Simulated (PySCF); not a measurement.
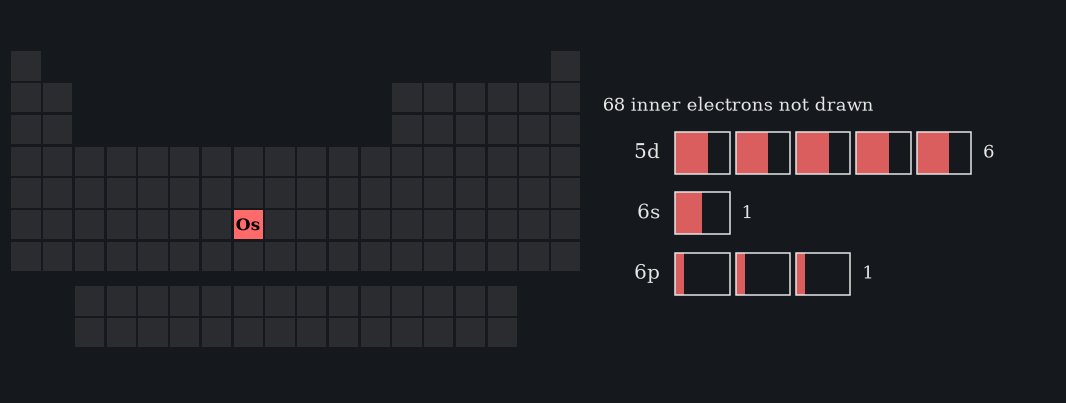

*Left, the place of osmium in the periodic table; right, the outer shells of the nominal configuration: a box for each of the 2l + 1 orbitals, shaded by the share of the shell that is filled, with the electron count at the right.*

# Atomic calculation for Os

Os, configuration 1s2 2s2 2p6 3s2 3p6 3d10 4s2 4p6 4d10 4f14 5s2 5p6 5d6 6s1 6p1, multiplicity 7. Computed at this level: unrestricted PBE0, aug-cc-pVTZ-PP with ECP60, scalar-relativistic core potential (PySCF).

## The input
```python
from pyscf import gto, scf, dft, mp, cc
mol = gto.M(atom="Os 0 0 0", charge=0, spin=6, symmetry="D2h",
            basis="aug-cc-pVTZ-PP",
            ecp="aug-cc-pVTZ-PP")
mf = dft.UKS(mol, xc="PBE0")
mf.irrep_nelec = {'Ag': (4, 1), 'B1g': (1, 1), 'B2g': (1, 0), 'B3g': (1, 0), 'B1u': (2, 1), 'B2u': (1, 1), 'B3u': (1, 1)}
mf.kernel()
```

The script is an equivalent of what the driver set up; the driver started from orbitals of its own, so the log can be shorter than this script's would be, and it computed the properties (radii, ⟨L²⟩, response) afterwards. It held the occupations shell by shell, which the script's counts by irreducible representation don't always enforce.

## The program's output (extracts)
```
damping factor = 0
level_shift factor = 0
DIIS = <class 'pyscf.scf.diis.CDIIS'>
diis_start_cycle = 1
diis_space = 10
diis_damp = 0
SCF conv_tol = 1e-09
SCF conv_tol_grad = None
number electrons alpha = 11  beta = 5
XC functionals = PBE0
    C. Adamo and V. Barone.,  J. Chem. Phys. 110, 6158 (1999)
    M. Ernzerhof and G. E. Scuseria.,  J. Chem. Phys. 110, 5029 (1999)
cycle= 1 E= -90.6730606493319  delta_E= -0.00567  |g|= 0.0133  |ddm|= 0.102
cycle= 2 E= -90.6731450650025  delta_E= -8.44e-05  |g|= 0.00212  |ddm|= 0.0307
cycle= 3 E= -90.6731473485069  delta_E= -2.28e-06  |g|= 0.000397  |ddm|= 0.00696
cycle= 4 E= -90.6731474548225  delta_E= -1.06e-07  |g|= 0.000201  |ddm|= 0.00188
cycle= 5 E= -90.6731474713371  delta_E= -1.65e-08  |g|= 1.62e-05  |ddm|= 0.00026
cycle= 6 E= -90.6731474716013  delta_E= -2.64e-10  |g|= 3.11e-06  |ddm|= 9.85e-05
converged SCF energy = -90.6731474716013  <S^2> = 12.001505  2S+1 = 7.0004299
```

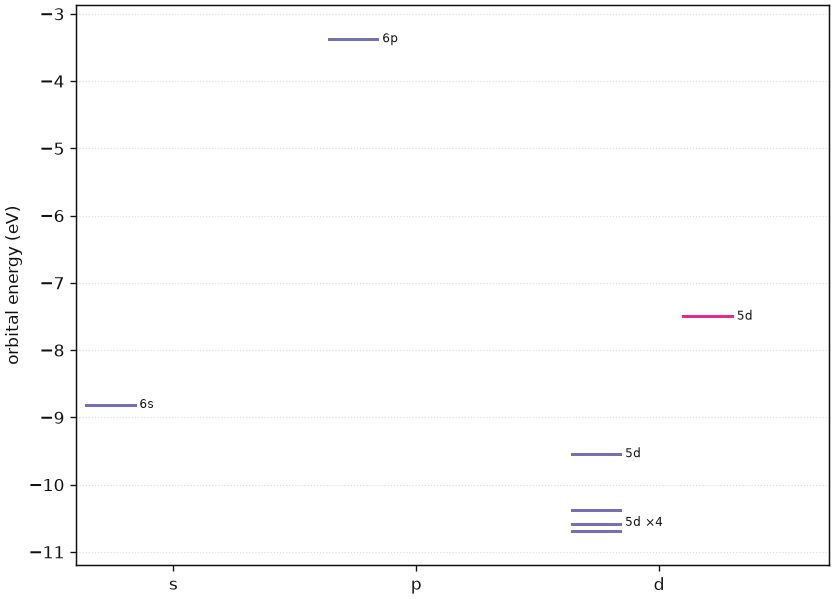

*Orbital energies of the mean field, from the top down to −10.7 eV, by angular momentum, α spin at the left of each column and β at the right; ×n counts the orbitals under one label. Empty levels that the record names by l alone aren't drawn.*

The highest filled orbital is 6p α at −3.37 eV, the lowest empty one s β at −4.31 eV.

## Summary

| quantity | value |
| --- | --- |
| outcome | converged |
| total energy (valence electrons, under a core potential) | −90.673147 hartree |
| ⟨S²⟩ | 12.002 |
| ⟨L²⟩ | 8.02 |
| SCF iterations | 6 |
| hardware | 1 CPU thread, shared host |
| CPU time | 1.4 s (integrals apart) |

## Remarks

This is not the ground configuration of the species. ⟨L²⟩ departs from that of the intended term, so the determinant mixes terms.
